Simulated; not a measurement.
**ClH5NOSbSi: geometry optimisation, by script**

What geometry does ClH5NOSbSi take? A script is to give a geometry optimisation; the system is ClH5NOSbSi. SMILES: N[Si](O)(Cl)[SbH2].

Computed with an electronic-structure code, driven from Python. Level of theory: B3LYP+D4/def2-SVP.

## (1) The system

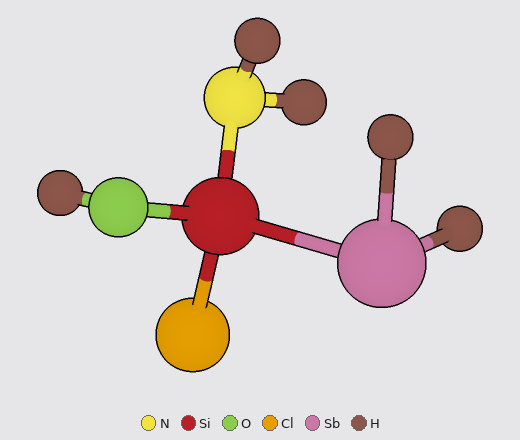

The starting structure, viewed from a chosen angle; nitrogen yellow, silicon red, oxygen green, chlorine amber, antimony pink, hydrogen brown.

No structure file is read: the coordinates are typed or built in the script.

## (2) The script

Contents of clh5nosbsi_opt.py:

```python
"""Relax the ClH5NOSbSi molecule."""

import itertools

import dft
from ase import Atoms
from ase.data import atomic_numbers, covalent_radii
import numpy as np


def main() -> None:
    atoms = Atoms(["N", "Si", "O", "Cl", "Sb", "H", "H", "H", "H", "H"], positions=[
        [-1.2621, -0.4021, -0.5917],
        [0.3719, -0.6055, -0.0592],
        [0.3605, -1.6443, 1.2906],
        [1.5691, -1.4438, -1.6133],
        [1.3819, 1.6114, 0.5579],
        [-1.8144, 0.1296, 0.1795],
        [-1.2481, 0.3292, -1.3879],
        [0.0131, -2.4671, 0.9774],
        [-0.0591, 2.0774, 1.524],
        [0.7702, 2.364, -0.8743],
    ])
    molecule = dft.Crystal.molecule_from_ase(atoms)

    calc = molecule.calculation()
    calc = calc.basis(gaussian="def2-SVP")
    calc = calc.functional("b3lyp", dispersion="d4")
    symbols = [site.symbol for site in molecule.cartesian_sites]
    start = np.array([site.position_ang for site in molecule.cartesian_sites], dtype=float)
    def progress(event):
        if event["event"] == "relax_step":
            row = event["data"]
            print(f"step {row['step']:3d}  E = {row['lagrangian_ev']:.6f} eV  largest force component {row['allowed_force_max_ev_ang']:.4f} eV/A")


    r = calc.relax(force_tolerance=0.01).session().plan().execute(on_event=progress).report
    end = np.array(r["positions_ang"])

    for key in ("converged", "free_energy_ev", "reference_energy_ev", "n_frozen", "n_occupied", "n_virtual"):
        print(f"{key:22s} {r[key]}")

    # pairs closer than 1.2 times the sum of covalent radii, before or after
    radius = [covalent_radii[atomic_numbers[s]] for s in symbols]
    span = lambda where, i, j: np.linalg.norm(where[i] - where[j])
    bonded = [(i, j) for i, j in itertools.combinations(range(len(symbols)), 2) if min(span(start, i, j), span(end, i, j)) < 1.2 * (radius[i] + radius[j])]
    print("pair        before    after (A)")
    for i, j in bonded:
        print(f"{symbols[i]}{i}-{symbols[j]}{j}".ljust(10), f"{span(start, i, j):8.4f} {span(end, i, j):8.4f}")
    for first, second in list(itertools.combinations(bonded, 2)):
        shared = set(first) & set(second)
        if shared and symbols[(j := shared.pop())] != "H":
            i, k = sorted((set(first) | set(second)) - {j})
            u, v = end[i] - end[j], end[k] - end[j]
            angle = np.degrees(np.arccos(np.clip(u @ v / np.linalg.norm(u) / np.linalg.norm(v), -1, 1)))
            print(f"final angle {symbols[i]}{i}-{symbols[j]}{j}-{symbols[k]}{k}: {angle:.2f} deg")
    with open("clh5nosbsi_opt.xyz", "w") as handle:
        handle.write(f"{len(symbols)}\nrelaxed ClH5NOSbSi\n")
        handle.writelines(f"{s:2s} {x:11.6f} {y:11.6f} {z:11.6f}\n" for s, (x, y, z) in zip(symbols, end))


if __name__ == "__main__":
    main()
```

## (3) What the engine is handed

The package turns the script's settings into the engine's input:

```yaml
crystal:
  periodic: [false, false, false]
  atoms:
    - { symbol: "N", position_ang: [-1.2621, -0.4021, -0.5917] }
    - { symbol: Si, position_ang: [0.3719, -0.6055, -0.0592] }
    - { symbol: O, position_ang: [0.3605, -1.6443, 1.2906] }
    - { symbol: Cl, position_ang: [1.5691, -1.4438, -1.6133] }
    - { symbol: Sb, position_ang: [1.3819, 1.6114, 0.5579] }
    - { symbol: H, position_ang: [-1.8144, 0.1296, 0.1795] }
    - { symbol: H, position_ang: [-1.2481, 0.3292, -1.3879] }
    - { symbol: H, position_ang: [0.0131, -2.4671, 0.9774] }
    - { symbol: H, position_ang: [-0.0591, 2.0774, 1.524] }
    - { symbol: H, position_ang: [0.7702, 2.364, -0.8743] }
basis:
  gaussian:
    orbitals: def2-SVP
hamiltonian:
  xc: b3lyp
  dispersion: d4
relax:
  f_tol: 0.01
```

## (4) Launch

On the command line:

```sh
> python clh5nosbsi_opt.py
```

The log of the run:

```text
step   1  E = -30553.590774 eV  largest force component 2.6096 eV/A
step   2  E = -30553.893496 eV  largest force component 1.3898 eV/A
step   3  E = -30553.969693 eV  largest force component 0.8902 eV/A
step   4  E = -30554.038454 eV  largest force component 0.3654 eV/A
step   5  E = -30554.060741 eV  largest force component 0.8309 eV/A
step   6  E = -30554.088863 eV  largest force component 0.2019 eV/A
step   7  E = -30554.090107 eV  largest force component 0.2817 eV/A
step   8  E = -30554.093667 eV  largest force component 0.0703 eV/A
step   9  E = -30554.095040 eV  largest force component 0.0408 eV/A
step  10  E = -30554.095143 eV  largest force component 0.0378 eV/A
step  11  E = -30554.095372 eV  largest force component 0.0124 eV/A
step  12  E = -30554.095414 eV  largest force component 0.0029 eV/A
converged              True
free_energy_ev         -30554.095692150026
reference_energy_ev    -30553.5792729568
n_frozen               0
n_occupied             [37, 37]
n_virtual              [78, 78]
pair        before    after (A)
N0-Si1       1.7306   1.7246
N0-H5        1.0874   1.0166
N0-H6        1.0812   1.0158
Si1-O2       1.7033   1.6613
Si1-Cl3      2.1334   2.0959
Si1-Sb4      2.5131   2.5903
O2-H7        0.9465   0.9677
Sb4-H8       1.7964   1.7274
Sb4-H9       1.7297   1.7250
final angle Si1-N0-H5: 119.37 deg
final angle Si1-N0-H6: 119.07 deg
final angle N0-Si1-O2: 109.58 deg
final angle N0-Si1-Cl3: 103.66 deg
final angle N0-Si1-Sb4: 121.63 deg
final angle H5-N0-H6: 111.12 deg
final angle O2-Si1-Cl3: 111.89 deg
final angle O2-Si1-Sb4: 102.95 deg
final angle Si1-O2-H7: 115.18 deg
final angle Cl3-Si1-Sb4: 107.23 deg
final angle Si1-Sb4-H8: 90.59 deg
final angle Si1-Sb4-H9: 90.09 deg
final angle H8-Sb4-H9: 90.90 deg
```

Wall time 1.8 min (1 thread of Arm Neoverse V1, shared host); peak memory 0.35 GiB.

clh5nosbsi_opt.xyz, as written:

```xyz
10
relaxed ClH5NOSbSi
N    -1.299054   -0.440110   -0.625491
Si    0.335831   -0.496161   -0.079284
O     0.451000   -1.512281    1.230005
Cl    1.386242   -1.234212   -1.735956
Sb    1.572195    1.632380    0.727067
H    -2.004170    0.004501   -0.043508
H    -1.484842   -0.281066   -1.611442
H    -0.059391   -2.331550    1.161561
H     0.184694    2.115829    1.635336
H     1.000494    2.491469   -0.655289
```

## (5) The run's own record

The report of the run holds:

| item | value |
| --- | --- |
| SCF cycles in all | 109 |
| orbitals | 115 |
| total energy (eV) | -30554.09569 |

## (6) Path of the relaxation

Relaxation path:

| step | energy from step 1 (eV) | largest force component (eV/Å) |
| --- | --- | --- |
| 1 | 0.0000 | 2.6096 |
| 2 | -0.3027 | 1.3898 |
| 3 | -0.3789 | 0.8902 |
| 4 | -0.4477 | 0.3654 |
| 5 | -0.4700 | 0.8309 |
| 6 | -0.4981 | 0.2019 |
| 7 | -0.4993 | 0.2817 |
| 8 | -0.5029 | 0.0703 |
| 9 | -0.5043 | 0.0408 |
| 10 | -0.5044 | 0.0378 |
| 11 | -0.5046 | 0.0124 |
| 12 | -0.5046 | 0.0029 |

Step 1 is the start.

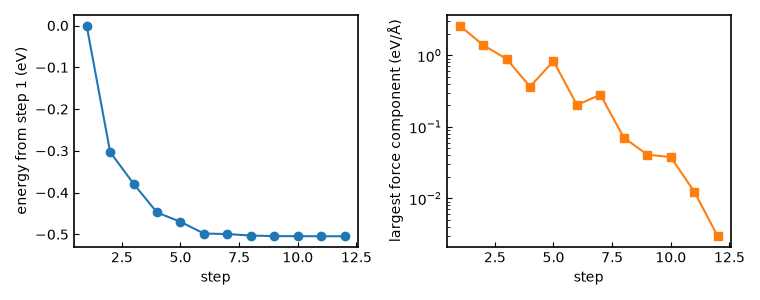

Energy and largest force along the relaxation.

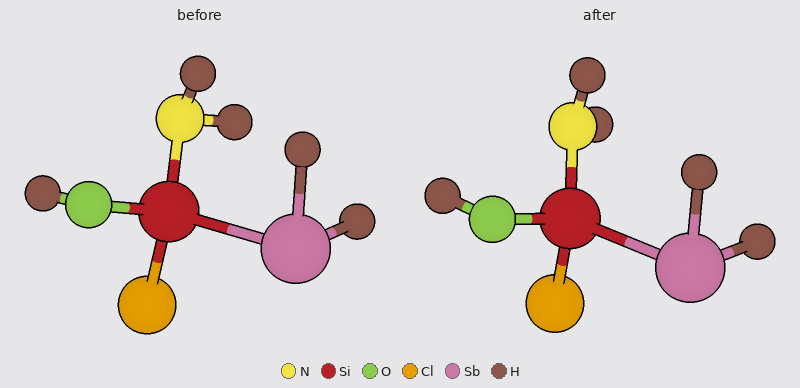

The structure before (left) and after (right) the relaxation, drawn at the same scale.

Before: Bond lengths: N1–Si2 1.731 Å, Si2–O3 1.703 Å, Si2–Cl4 2.133 Å, Si2–Sb5 2.513 Å, N1–H6 1.087 Å, N1–H7 1.081 Å, O3–H8 0.946 Å, Sb5–H9 1.796 Å, Sb5–H10 1.730 Å. Angles: N1–Si2–O3 108.0°, N1–Si2–Cl4 110.6°, N1–Si2–Sb5 110.6°, O3–Si2–Cl4 110.0°, O3–Si2–Sb5 110.2°, Cl4–Si2–Sb5 107.5°, Si2–N1–H6 108.6°, Si2–N1–H7 107.1°, H6–N1–H7 101.4°, Si2–O3–H8 105.7°, Si2–Sb5–H9 92.2°, Si2–Sb5–H10 92.2°, H9–Sb5–H10 92.8°.

After: Bond lengths: N1–Si2 1.725 Å, Si2–O3 1.661 Å, Si2–Cl4 2.096 Å, Si2–Sb5 2.590 Å, N1–H6 1.017 Å, N1–H7 1.016 Å, O3–H8 0.968 Å, Sb5–H9 1.727 Å, Sb5–H10 1.725 Å. Angles: N1–Si2–O3 109.6°, N1–Si2–Cl4 103.7°, N1–Si2–Sb5 121.6°, O3–Si2–Cl4 111.9°, O3–Si2–Sb5 103.0°, Cl4–Si2–Sb5 107.2°, Si2–N1–H6 119.4°, Si2–N1–H7 119.1°, H6–N1–H7 111.1°, Si2–O3–H8 115.2°, Si2–Sb5–H9 90.6°, Si2–Sb5–H10 90.1°, H9–Sb5–H10 90.9°.

## (7) Outcome

| quantity | value |
| --- | --- |
| total energy | -30554.0957 eV |
| dipole moment | 2.48 D |
| moves of the relaxation | 11 |
| energy gained | 0.505 eV |
| last largest force component | 0.0029 eV/Å |

After 11 moves the largest shift is 0.692 Å, of atom 7 (H). Notes:
- The end point is the stationary point reached from this start; no frequency run checks that it is a minimum, and the basis set is modest.
- def2 sets replace the cores of elements past krypton by effective core potentials.
- Total less reference energy is the dispersion correction.
- b3lyp holds the VWN-RPA fit, as in Gaussian; the form of ORCA and Turbomole is b3lyp5.
